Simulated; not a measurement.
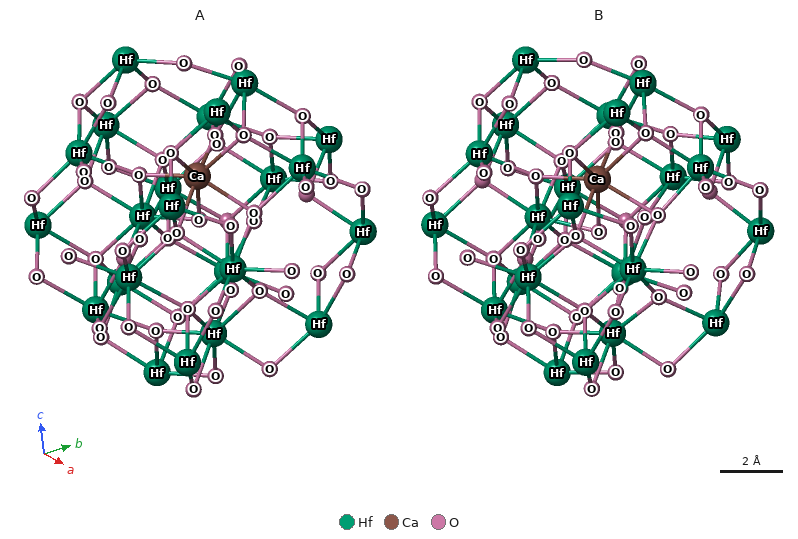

Two geometries of a defect cell of composition Hf30CaO64 (cell charge +1), drawn at one scale. One is the start of a relaxation, the other its converged end. The picture is a ball-and-stick view of the atoms within 5.8 Å of the atom that moves most (axes of the cell of the calculation (origin shifted)), seen from a free direction.

These are results of DFT, PBEsol, PAW, plane waves, not measurements. Settings: plane-wave cutoff 420 eV; k-point mesh 1 × 1 × 1; mesh shifted by (0.25, 0.25, 0.25); collinear spin; atoms relaxed in a fixed cell; force threshold 0.03 eV/Å; at most 80 steps.

Which one is relaxed?

Answer. Structure B is the relaxed one. An O atom moves most: 0.46 Å roughly along [−1 0 −3]. Largest moves by element: O 0.46 Å, Hf 0.15 Å, Ca 0.11 Å. The cell stays as it was. Among the contacts that change: Ca–O 2.172 → 2.515 Å, Ca–O 2.023 → 2.195 Å, Ca–O 2.206 → 2.376 Å, Ca–O 2.046 → 2.202 Å. Bond angles that change, for instance: Hf–O–Hf 135.8° → 149.9°, Hf–O–Ca 105.0° → 94.5°, Hf–O–Hf 100.3° → 106.6°. Over 7 accepted moves (8 points after the start) the energy falls by 2.847 eV per cell of the calculation. The largest force component goes from 2.3 to 0.028 eV/Å. 1 step only repeated the SCF at the same geometry. The run took 28 s on 1 × NVIDIA H100 80GB HBM3 with 4 threads of AMD EPYC 7R13 Processor, peak memory 1.8 GiB.

Limits of the set-up: the cell is charged, on a uniform background, and energies carry no finite-size correction.
